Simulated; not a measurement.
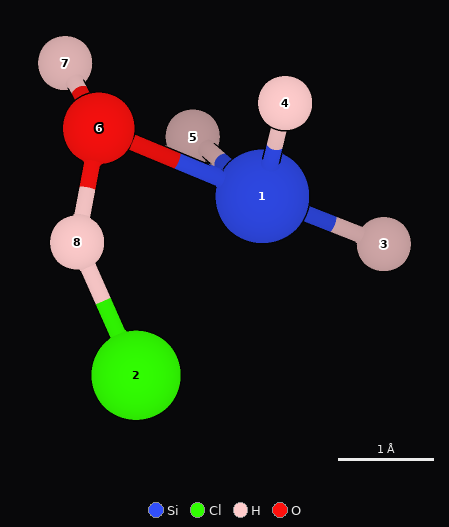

**Figure 1.** The input geometry (ball-and-stick view, seen at a tilt; atoms are numbered from 1 in the order of the input). Bond lengths as drawn: Cl–H 1.53 Å, H–O 1.01 to 1.26 Å, H–Si 1.46 Å and O–Si 1.98 Å.

SiH5ClO: geometry relaxation

- system: SiH5ClO
- method: RKS B3LYP-D4/def2-SVP

The input holds or restrains some coordinates. It belongs to a series of runs on one base structure; here: pulled along the bonds that form and break, towards end A. Figures and captions count atoms from 1; the log counts them from 0 in places.

## What the program printed
```
The last accepted step is kept in [file] (removed where the run ends without a failure and the disk answers)
Engine: dft, aarch64-unknown-linux-gnu
Functional definition: B3LYP
  parameter a0 = 0.2
  parameter ax = 0.72
  parameter ac = 0.81
  exchange = (1 - a0 - ax)*slater_x + ax*b88_x + a0*exact_x
  correlation = (1 - ac)*vwn_rpa_c + ac*lyp_c
763 factors; integrals over basis functions are off by at most 5.2e-4 eV
mean field evaluation 1: about -22515.3342 eV, gradient 4.9e1 eV
mean field evaluation 2: about -22487.9783 eV, gradient 1.2e2 eV
mean field evaluation 4: about -22519.7911 eV, gradient 4.3e0 eV
mean field evaluation 8: about -22519.8366 eV, gradient 4.3e-2 eV
mean field -22519.83659762 eV, -827.5887304690 hartree, gradient 2.8e-5 eV, S^2 0.000000; 0 other end points of the search recorded, 0 dependent functions left out
the calculation of the forces begins
reference -22519.83682972 eV, -827.5887389984 hartree; 22, 22 occupied and 53, 53 virtual orbitals, 763 factors
relax step   1: F+E_penalty+E_count = -22520.06523637 eV  Δ(F+E_penalty+E_count) = +0.000e0 eV  max|allowed force component| = 2.314e0 eV/Å  E_restraint = 31.12527459 eV  max|allowed force component, restraints' pulls added| = 3.259e1 eV/Å  Δτ_max = 0.0000 Å  (24 SCF iters, accepted)
  distance Si 0 - O 5 = 1.9800 Å
  distance H 7 - Cl 1 = 1.5305 Å
  distance Si 0 - Cl 1 = 2.4800 Å
  distance H 7 - O 5 = 1.2588 Å
these checks for a lower state are left out or cut short: starts, cluster_reference, orbital_swaps, neighbouring_geometries, increment
763 factors; integrals over basis functions are off by at most 5.4e-4 eV
mean field evaluation 16: about -22519.5292 eV, gradient 1.6e1 eV
mean field -22520.56903412 eV, -827.6156470139 hartree, gradient 5.2e-5 eV, S^2 0.000000; 0 other end points of the search recorded, 0 dependent functions left out
the calculation of the forces begins
reference -22520.56926310 eV, -827.6156554288 hartree; 22, 22 occupied and 53, 53 virtual orbitals, 763 factors
relax step   2: F+E_penalty+E_count = -22520.79354178 eV  Δ(F+E_penalty+E_count) = -7.283e-1 eV  max|allowed force component| = 3.283e0 eV/Å  E_restraint = 15.30143940 eV  max|allowed force component, restraints' pulls added| = 2.292e1 eV/Å  Δτ_max = 0.1940 Å  (28 SCF iters, accepted)
  distance Si 0 - O 5 = 2.2297 Å
  distance H 7 - Cl 1 = 1.8607 Å
  distance Si 0 - Cl 1 = 2.4203 Å
  distance H 7 - O 5 = 1.1086 Å
these checks for a lower state are left out or cut short: starts, cluster_reference, orbital_swaps, neighbouring_geometries, increment
763 factors; integrals over basis functions are off by at most 6.2e-4 eV
mean field -22521.10942193 eV, -827.6355058998 hartree, gradient 4.7e-5 eV, S^2 0.000000; 0 other end points of the search recorded, 0 dependent functions left out
the calculation of the forces begins
reference -22521.10964744 eV, -827.6355141872 hartree; 22, 22 occupied and 53, 53 virtual orbitals, 763 factors
relax step   3: F+E_penalty+E_count = -22521.33169924 eV  Δ(F+E_penalty+E_count) = -5.382e-1 eV  max|allowed force component| = 4.672e0 eV/Å  E_restraint = 5.50082227 eV  max|allowed force component, restraints' pulls added| = 1.353e1 eV/Å  Δτ_max = 0.1947 Å  (28 SCF iters, accepted)
  distance Si 0 - O 5 = 2.4721 Å
  distance H 7 - Cl 1 = 2.1703 Å
  distance Si 0 - Cl 1 = 2.3290 Å
  distance H 7 - O 5 = 0.9783 Å
these checks for a lower state are left out or cut short: starts, cluster_reference, orbital_swaps, neighbouring_geometries, increment
763 factors; integrals over basis functions are off by at most 7.9e-4 eV
mean field evaluation 32: about -22521.7646 eV, gradient 2.8e-3 eV
mean field -22521.76460565 eV, -827.6595834573 hartree, gradient 2.0e-5 eV, S^2 0.000000; 0 other end points of the search recorded, 0 dependent functions left out
the calculation of the forces begins
reference -22521.76482851 eV, -827.6595916471 hartree; 22, 22 occupied and 53, 53 virtual orbitals, 763 factors
relax step   4: F+E_penalty+E_count = -22521.98348857 eV  Δ(F+E_penalty+E_count) = -6.518e-1 eV  max|allowed force component| = 3.851e0 eV/Å  E_restraint = 0.88106127 eV  max|allowed force component, restraints' pulls added| = 7.234e0 eV/Å  Δτ_max = 0.1916 Å  (27 SCF iters, accepted)
  distance Si 0 - O 5 = 2.7109 Å
  distance H 7 - Cl 1 = 2.4231 Å
  distance Si 0 - Cl 1 = 2.2063 Å
  distance H 7 - O 5 = 0.9577 Å
these checks for a lower state are left out or cut short: starts, cluster_reference, orbital_swaps, neighbouring_geometries, increment
763 factors; integrals over basis functions are off by at most 8.2e-4 eV
mean field -22522.56305919 eV, -827.6889260837 hartree, gradient 6.2e-6 eV, S^2 0.000000; 0 other end points of the search recorded, 0 dependent functions left out
the calculation of the forces begins
reference -22522.56327627 eV, -827.6889340613 hartree; 22, 22 occupied and 53, 53 virtual orbitals, 763 factors
relax step   5: F+E_penalty+E_count = -22522.77831782 eV  Δ(F+E_penalty+E_count) = -7.948e-1 eV  max|allowed force component| = 9.316e-1 eV/Å  E_restraint = 0.02130811 eV  max|allowed force component, restraints' pulls added| = 9.316e-1 eV/Å  Δτ_max = 0.1938 Å  (26 SCF iters, accepted)
  distance Si 0 - O 5 = 2.8893 Å
  distance H 7 - Cl 1 = 2.5823 Å
  distance Si 0 - Cl 1 = 2.1134 Å
  distance H 7 - O 5 = 0.9799 Å
these checks for a lower state are left out or cut short: starts, cluster_reference, orbital_swaps, neighbouring_geometries, increment
764 factors; integrals over basis functions are off by at most 8.5e-4 eV
mean field -22522.64154875 eV, -827.6918105218 hartree, gradient 8.9e-6 eV, S^2 0.000000; 0 other end points of the search recorded, 0 dependent functions left out
the calculation of the forces begins
reference -22522.64177022 eV, -827.6918186608 hartree; 22, 22 occupied and 53, 53 virtual orbitals, 764 factors
relax step   6: F+E_penalty+E_count = -22522.85888563 eV  Δ(F+E_penalty+E_count) = -8.057e-2 eV  max|allowed force component| = 1.080e0 eV/Å  E_restraint = 0.00781996 eV  max|allowed force component, restraints' pulls added| = 5.966e-1 eV/Å  Δτ_max = 0.1950 Å  (25 SCF iters, accepted)
  distance Si 0 - O 5 = 2.8849 Å
  distance H 7 - Cl 1 = 2.5793 Å
  distance Si 0 - Cl 1 = 2.1185 Å
  distance H 7 - O 5 = 0.9933 Å
these checks for a lower state are left out or cut short: starts, cluster_reference, orbital_swaps, neighbouring_geometries, increment
764 factors; integrals over basis functions are off by at most 8.5e-4 eV
mean field -22522.68394941 eV, -827.6933687172 hartree, gradient 8.6e-6 eV, S^2 0.000000; 0 other end points of the search recorded, 0 dependent functions left out
the calculation of the forces begins
reference -22522.68417209 eV, -827.6933769006 hartree; 22, 22 occupied and 53, 53 virtual orbitals, 764 factors
relax step   7: F+E_penalty+E_count = -22522.89882970 eV  Δ(F+E_penalty+E_count) = -3.994e-2 eV  max|allowed force component| = 9.451e-1 eV/Å  E_restraint = 0.00780913 eV  max|allowed force component, restraints' pulls added| = 6.405e-1 eV/Å  Δτ_max = 0.1948 Å  (26 SCF iters, accepted)
  distance Si 0 - O 5 = 2.8766 Å
  distance H 7 - Cl 1 = 2.5608 Å
  distance Si 0 - Cl 1 = 2.1206 Å
  distance H 7 - O 5 = 0.9916 Å
these checks for a lower state are left out or cut short: starts, cluster_reference, orbital_swaps, neighbouring_geometries, increment
765 factors; integrals over basis functions are off by at most 8.4e-4 eV
mean field -22522.70841519 eV, -827.6942678183 hartree, gradient 7.8e-6 eV, S^2 0.000000; 0 other end points of the search recorded, 0 dependent functions left out
the calculation of the forces begins
reference -22522.70863939 eV, -827.6942760574 hartree; 22, 22 occupied and 53, 53 virtual orbitals, 765 factors
relax step   8: F+E_penalty+E_count = -22522.92275916 eV  Δ(F+E_penalty+E_count) = -2.393e-2 eV  max|allowed force component| = 8.098e-1 eV/Å  E_restraint = 0.01008506 eV  max|allowed force component, restraints' pulls added| = 1.477e-1 eV/Å  Δτ_max = 0.2000 Å  (26 SCF iters, accepted)
  distance Si 0 - O 5 = 2.8838 Å
  distance H 7 - Cl 1 = 2.5689 Å
  distance Si 0 - Cl 1 = 2.1193 Å
  distance H 7 - O 5 = 0.9867 Å
765 factors; integrals over basis functions are off by at most 8.4e-4 eV
mean field evaluation 64: about -22522.7084 eV, gradient 7.8e-6 eV
```

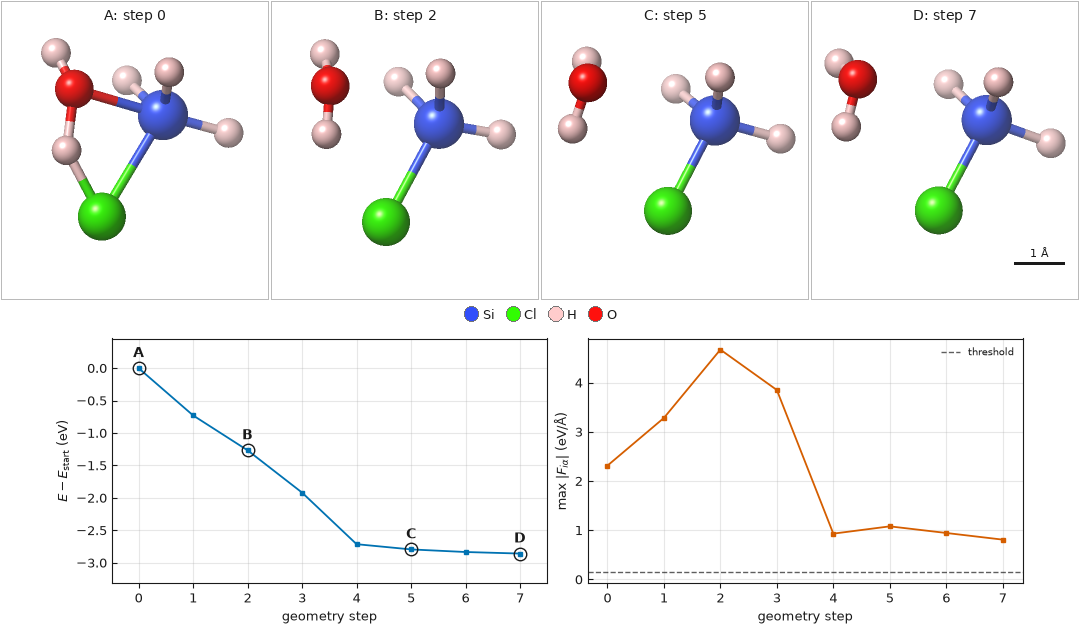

**Figure 2.** Frames of the restrained relaxation (ball-and-stick view, seen at a tilt) above the curves, on which the letters mark them (the first geometry is step 0 here and step 1 in the log).

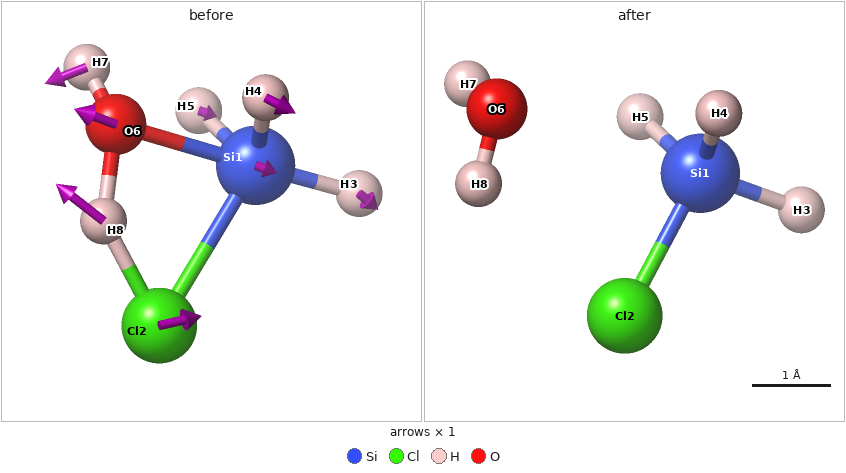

**Figure 3.** Before (left) and after (right) the restrained relaxation, at one scale (ball-and-stick view, seen at a tilt). The pink arrows give the displacements, at true length. The largest move after the best rigid fit is that of H8, 0.78 Å. Largest moves by element: H 0.78 Å, O 0.62 Å, Cl 0.59 Å, Si 0.30 Å. Among the contacts that change: Cl2–H8 1.530 → 2.569 Å, Si1–O6 1.980 → 2.884 Å, Si1–Cl2 2.480 → 2.119 Å, O6–H8 1.259 → 0.987 Å. Bonds break: Cl2–H8 (1.53 → 2.57 Å), Si1–O6 (1.98 → 2.88 Å). Among the angles that change: H7–O6–H8 137.6° → 103.9°, Cl2–Si1–H3 109.5° → 102.1°, H4–Si1–H5 109.5° → 114.8°. Over 7 geometry steps the energy falls by 2.858 eV. Largest force component: 2.3 eV/Å at the start, 0.81 eV/Å at the end. (Atoms are counted from 1 in the order of the input.)

```
mean field -22522.70841519 eV, -827.6942678183 hartree, gradient 7.8e-6 eV, S^2 0.000000; 1 other end points of the search recorded, 0 dependent functions left out
the calculation of the forces begins
reference -22522.70863939 eV, -827.6942760574 hartree; 22, 22 occupied and 53, 53 virtual orbitals, 765 factors
Total energy: -22522.92298336 eV, -827.7021530530 hartree
Atom 0 at     0.290430     0.064933    -0.047626 Å, force     0.181683    -0.123277     0.381362 eV/Å
Atom 1 at     0.390608     0.016843     2.068784 Å, force    -0.092067    -0.018098    -0.219378 eV/Å
Atom 2 at     1.731216    -0.051375    -0.433360 Å, force    -0.142926     0.033336    -0.121910 eV/Å
Atom 3 at    -0.264300     1.362854    -0.495669 Å, force     0.008613    -0.057257    -0.049842 eV/Å
Atom 4 at    -0.446503    -1.133778    -0.539343 Å, force     0.147659     0.121527    -0.033348 eV/Å
Atom 5 at    -2.477028     0.045382     0.762852 Å, force     0.208339     0.031745     0.809811 eV/Å
Atom 6 at    -2.735075    -0.837603     0.470533 Å, force    -0.046537    -0.109986     0.018702 eV/Å
Atom 7 at    -2.146349    -0.096957     1.681528 Å, force    -0.264765     0.122010    -0.785396 eV/Å
Dipole moment:    -0.145644    -0.303053    -0.140400 e Å
```

## Trajectory as extended XYZ (Å, eV, eV/Å), 8 frames, from step=1 to step=8
```
8
Properties=species:S:1:pos:R:3:forces:R:3 step=1 energy=-22520.06524
Si    0.0000    0.0000    0.0000   -2.3136   0.1897  -0.3095
Cl    0.0000    0.0000    2.4800    0.9667   0.1089  -0.7405
H     1.3768    0.0000   -0.4862    1.0426  -0.0970   0.7436
H    -0.6877    1.1914   -0.4862    1.1731   1.1346  -0.7301
H    -0.6877   -1.1914   -0.4862    1.2759  -1.2555  -0.9121
O    -1.8790    0.0000    0.6243   -1.1976  -0.2113   1.6768
H    -2.4241   -0.6297    0.0530    0.9246   0.8181   1.8191
H    -1.3553    0.0000    1.7690   -1.8719  -0.6875  -1.5474
8
Properties=species:S:1:pos:R:3:forces:R:3 step=2 energy=-22520.79354
Si    0.0956    0.0027    0.0352   -3.2835   0.2975   0.5115
Cl    0.1643    0.0013    2.4545    0.3659   0.0335  -1.9157
H     1.4055   -0.0010   -0.4822    1.9708  -0.0983   0.0828
H    -0.6656    1.1933   -0.4886    1.2134   0.1827  -0.0091
H    -0.6640   -1.1934   -0.4902    1.2862  -0.2683  -0.0515
O    -2.0343    0.0115    0.6946    0.2331   1.1118   2.0062
H    -2.4309   -0.6353    0.0639    0.4356  -0.0380   1.8793
H    -1.5277   -0.0089    1.6804   -2.2215  -1.2209  -2.5035
8
Properties=species:S:1:pos:R:3:forces:R:3 step=3 energy=-22521.33170
Si    0.2015    0.0054    0.0770   -4.6718   0.3294   0.8658
Cl    0.3116    0.0034    2.4033    0.1717  -0.0268  -2.2221
H     1.4406   -0.0022   -0.4887    3.0181  -0.1152  -0.6248
H    -0.6501    1.1857   -0.4808    1.4132  -0.4217   0.5212
H    -0.6480   -1.1864   -0.4817    1.4535   0.3347   0.5118
O    -2.1771    0.0330    0.7498   -1.2953   1.4158  -0.4846
H    -2.4291   -0.6414    0.0834    0.5963  -0.0819   1.8619
H    -1.7064   -0.0272    1.6054   -0.6857  -1.4344  -0.4292
8
Properties=species:S:1:pos:R:3:forces:R:3 step=4 energy=-22521.98349
Si    0.2639    0.0091    0.1160   -3.8510   0.2756   0.1123
Cl    0.4492    0.0070    2.3145   -0.1028  -0.0481  -1.6741
H     1.5039   -0.0054   -0.5010    2.2816  -0.1045  -0.5436
H    -0.6141    1.1717   -0.4591    1.2686  -0.5000   0.7422
H    -0.6109   -1.1736   -0.4596    1.2838   0.4483   0.7559
O    -2.3653    0.0594    0.7744   -1.4841   1.0641  -0.8804
H    -2.4247   -0.6465    0.1027    0.5006   0.0111   1.4036
H    -1.8590   -0.0516    1.5797    0.1033  -1.1464   0.0842
8
Properties=species:S:1:pos:R:3:forces:R:3 step=5 energy=-22522.77832
Si    0.2427    0.0252    0.0291   -0.5193  -0.0523   0.2245
Cl    0.4978    0.0128    2.1269   -0.1919  -0.0210  -0.2894
H     1.6077   -0.0181   -0.4881    0.4338   0.0014  -0.2838
H    -0.5017    1.2423   -0.4031    0.3091  -0.1358   0.0142
H    -0.4886   -1.2314   -0.3866    0.3057   0.3023   0.1041
O    -2.5389    0.0909    0.8080   -0.0476  -0.0085  -0.0254
H    -2.4446   -0.6373    0.1608    0.0398   0.2515   0.9316
H    -2.0313   -0.1141    1.6207   -0.3296  -0.3375  -0.6759
8
Properties=species:S:1:pos:R:3:forces:R:3 step=6 energy=-22522.85889
Si    0.2748    0.0295   -0.0244   -0.4075   0.0083   0.4404
Cl    0.3741    0.0066    2.0917    0.1165  -0.0107  -0.3150
H     1.6743    0.0018   -0.4879    0.2257  -0.0069  -0.1026
H    -0.4328    1.2472   -0.5006    0.2087  -0.1019  -0.0181
H    -0.4096   -1.2323   -0.4601    0.1440   0.1855  -0.0030
O    -2.4726    0.1500    0.8474    0.1707  -0.5238   0.7951
H    -2.4940   -0.6342    0.2743   -0.1285   0.0917   0.2831
H    -2.1711   -0.1983    1.7275   -0.3295   0.3578  -1.0798
8
Properties=species:S:1:pos:R:3:forces:R:3 step=7 energy=-22522.89883
Si    0.2753    0.0438   -0.0026    0.1054  -0.0811   0.1682
Cl    0.4080   -0.0021    2.1134   -0.0447   0.0227  -0.3763
H     1.6812    0.0022   -0.4892    0.0534   0.0079   0.0484
H    -0.3737    1.2730   -0.5021    0.0267   0.0509   0.0541
H    -0.3901   -1.2021   -0.4723    0.0100   0.0425   0.0318
O    -2.4837    0.1265    0.8074    0.1998  -0.8013   0.5354
H    -2.6625   -0.7132    0.3318    0.0835   0.5305   0.4835
H    -2.1114   -0.1578    1.6814   -0.4342   0.2279  -0.9451
8
Properties=species:S:1:pos:R:3:forces:R:3 step=8 energy=-22522.92276
Si    0.2904    0.0649   -0.0476    0.1817  -0.1233   0.3814
Cl    0.3906    0.0168    2.0688   -0.0921  -0.0181  -0.2194
H     1.7312   -0.0514   -0.4334   -0.1429   0.0333  -0.1219
H    -0.2643    1.3629   -0.4957    0.0086  -0.0573  -0.0498
H    -0.4465   -1.1338   -0.5393    0.1477   0.1215  -0.0333
O    -2.4770    0.0454    0.7629    0.2083   0.0317   0.8098
H    -2.7351   -0.8376    0.4705   -0.0465  -0.1100   0.0187
H    -2.1463   -0.0970    1.6815   -0.2648   0.1220  -0.7854
```

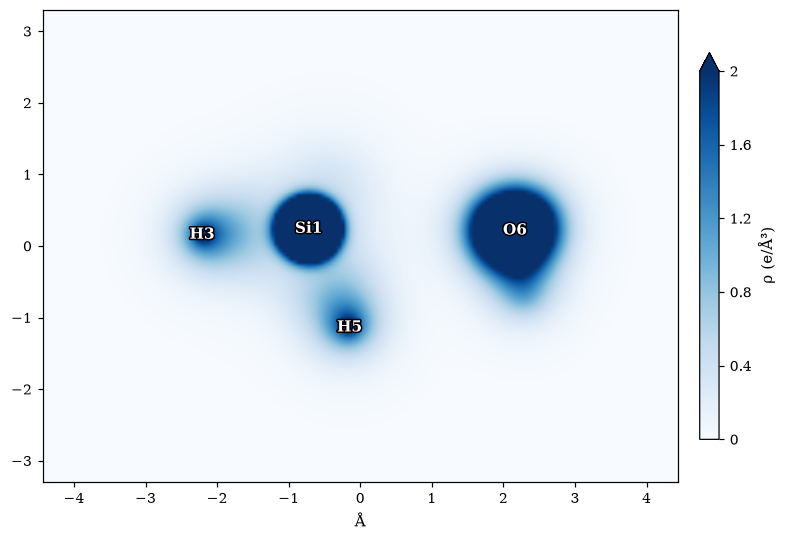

**Figure 4.** Total electron density on the plane of atoms H3, Si1 and H5. The section cuts through Si, H and O sites. Si1···O6 (2.88 Å): ρ is about 0.1 e/Å³ halfway.

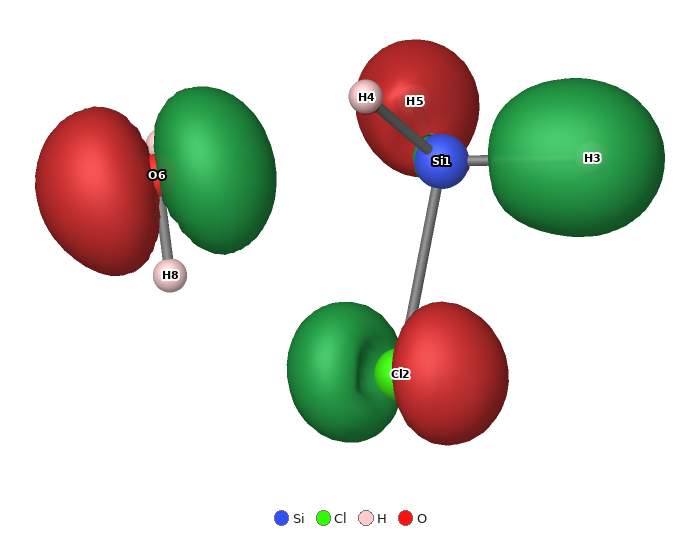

**Figure 5.** One frontier orbital at ±0.15 Å⁻³ᐟ² (green and red are the two phases), seen at a tilt. The HOMO−1, at −8.39 eV. By Hirshfeld shares it lies mainly on O6 (45 %), Cl2 (15 %), Si1 (15 %) and H3 (15 %).

This output came from the following input.

## Input
```yaml
crystal:
  periodic: [false, false, false]
  atoms:
    - { symbol: Si, position_ang: [0.0, 0.0, 0.0] }
    - { symbol: Cl, position_ang: [0.0, 0.0, 2.48] }
    - { symbol: H, position_ang: [1.3768, 0.0, -0.4862] }
    - { symbol: H, position_ang: [-0.6877, 1.1914, -0.4862] }
    - { symbol: H, position_ang: [-0.6877, -1.1914, -0.4862] }
    - { symbol: O, position_ang: [-1.879, 0.0, 0.6243] }
    - { symbol: H, position_ang: [-2.4241, -0.6297, 0.053] }
    - { symbol: H, position_ang: [-1.3553, 0.0, 1.769] }
basis:
  gaussian: { orbitals: def2-SVP }
hamiltonian:
  xc: b3lyp
  dispersion: d4
relax:
  f_tol: 0.15
  max_steps: 25
  restrain:
    - { distance: [0, 5], at: 2.88, k: 30.0 }
    - { distance: [7, 1], at: 2.57, k: 30.0 }
    - { distance: [0, 1], at: 2.13, k: 30.0 }
    - { distance: [7, 5], at: 1.01, k: 30.0 }
output:
  orbitals: {}
```

Launch command:
```bash
dft run input.yaml --threads 1 --pin off --max-ram 2048MiB --backend cpu --events-out ev --progress --plain --runs-dir out
```

## Summary

- outcome: converged under the restraints of the input
- total energy: −22522.9230 eV
- mean-field energy: −22522.7086 eV
- largest force (length of the vector) at the end, held atoms and coordinates included: 0.838 eV/Å
- hardware: 1 thread of Arm Neoverse V1, 24 GiB of memory available, shared host
- wall time: 23 s
- peak memory: 0.16 GiB
